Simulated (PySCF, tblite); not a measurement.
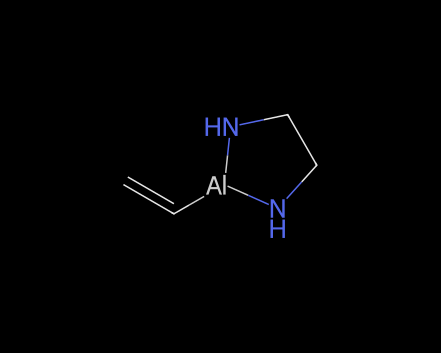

2D structure.

Give its SMILES.

Answer. C=[CH][Al]1[NH]CC[NH]1

Give the formula, hydrogens included.

Answer. C4H9AlN2.

An optimisation with GFN2-xTB gave a structure of which point group?

Answer. C1. Other conformers may differ.

The parts below concern this one geometry. Atoms keep their numbers from picture to picture. The geometry was computed by an optimisation with GFN2-xTB. A GFN2-xTB frequency run at this geometry shows a minimum.

## Shape

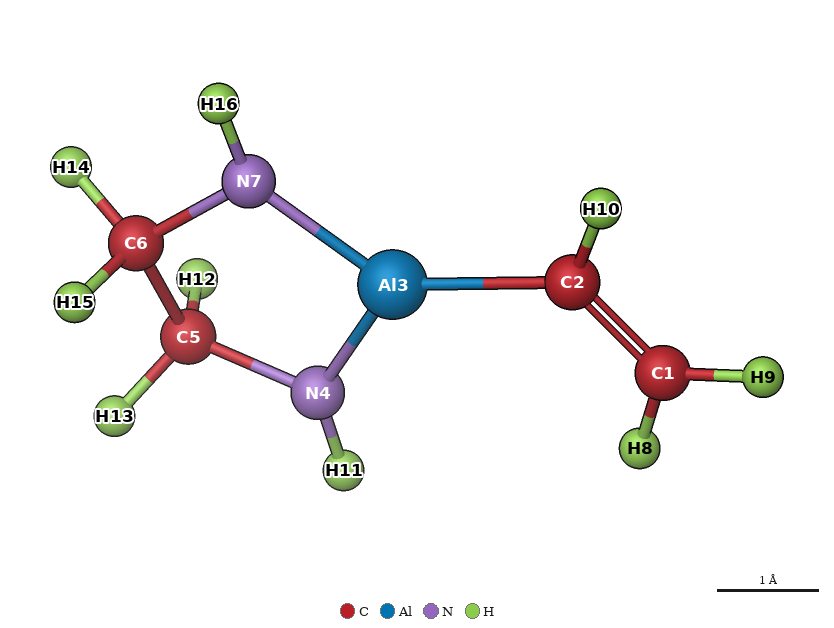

The atoms are numbered. A GFN2-xTB frequency run at this geometry shows a minimum.

Which atoms are bonded, and how long are the bonds?

```
  bond  length (Å)
 C1–C2       1.330
 C1–H8       1.081
 C1–H9       1.084
C2–Al3       1.965
C2–H10       1.090
Al3–N4       1.783
Al3–N7       1.782
 N4–C5       1.463
N4–H11       1.010
 C5–C6       1.543
C5–H12       1.099
C5–H13       1.097
 C6–N7       1.463
C6–H14       1.097
C6–H15       1.099
N7–H16       1.010
```

## Electronic properties

A GFN2-xTB frequency run at this geometry shows a minimum. Method: PBE0/pcSseg-1, gas phase (PySCF 2.14.0).

Predict the main results.

- dipole moment: 0.12 D
- HOMO energy (Kohn–Sham orbital): −5.71 eV
- LUMO energy (Kohn–Sham orbital): −0.56 eV
- HOMO–LUMO gap: 5.15 eV

## NMR shielding

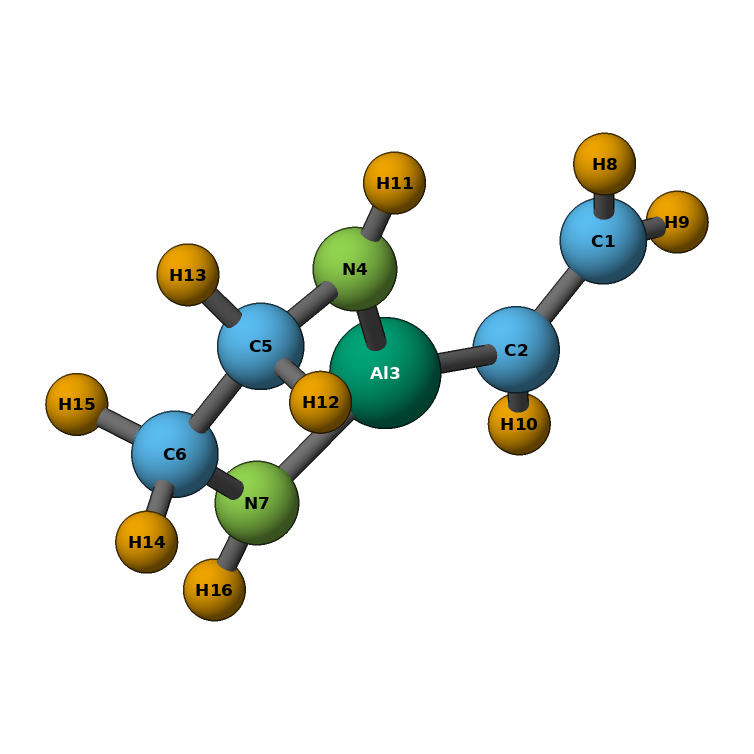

A GFN2-xTB frequency run at this geometry shows a minimum. Level of theory: GIAO PBE0/pcSseg-1 NMR shielding, non-relativistic, gas phase (PySCF 2.14.0). Principal shieldings σ11 ≤ σ22 ≤ σ33, span Ω = σ33 − σ11, skew κ = 3(σiso − σ22)/Ω.

Give the shielding tensors of the N atoms.

```
atom    σ11    σ22    σ33   σiso     Ω     κ
  N4  213.6  232.9  269.6  238.7  56.0  0.31
  N7  210.1  227.5  263.0  233.5  52.9  0.34
```

Shieldings and span in ppm.

## Ring current

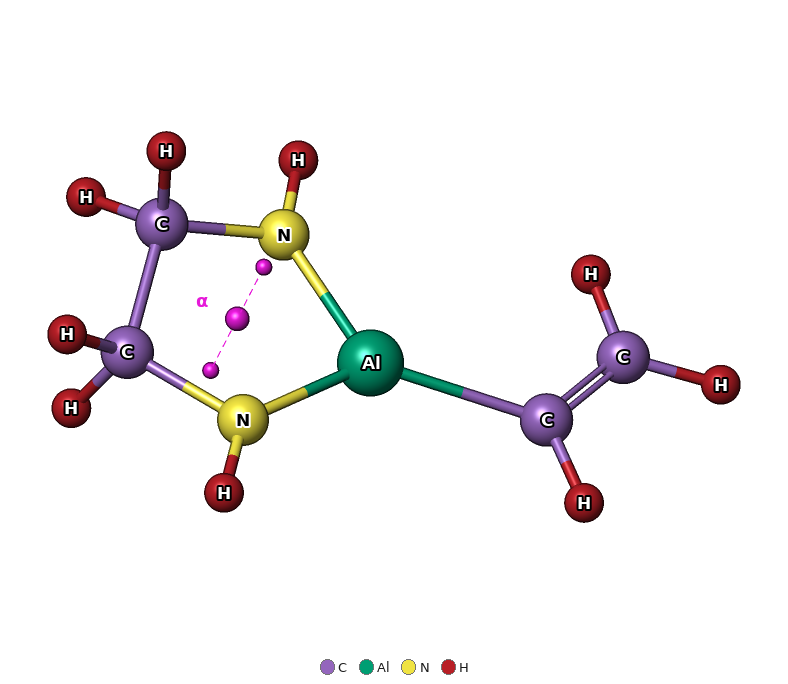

The small points mark where nucleus-independent chemical shifts (NICS) were computed: at the centre of each lettered ring and 1 Å above and below it. A GFN2-xTB frequency run at this geometry shows a minimum. Properties computed with GIAO PBE0/pcSseg-1 NMR shielding, non-relativistic, gas phase (PySCF 2.14.0).

Give NICS(0), NICS(1) and the out-of-plane component NICS(1)zz for each ring (means of the two sides).

```json
{"ring": "α", "members": "C2AlN2", "NICS(0)": "−5.5", "NICS(1)": "−1.4", "NICS(1)zz": "−0.2"}
```

Values in ppm.

What do the values say about the ring currents?

Answer. Ring α: weak, as in a non-aromatic ring. NICS is one index among several.

The geometry is semi-empirical. Around Al such bond lengths and angles can be off by a tenth of an ångström or more and by several degrees, and values that hang on the shape move with them.

Wall time with 16 atoms in the input: PBE0/pcSseg-1 NMR shielding in PySCF, 68 s, on one thread of Intel Xeon at 2.5 GHz. The hosts were shared with other jobs.
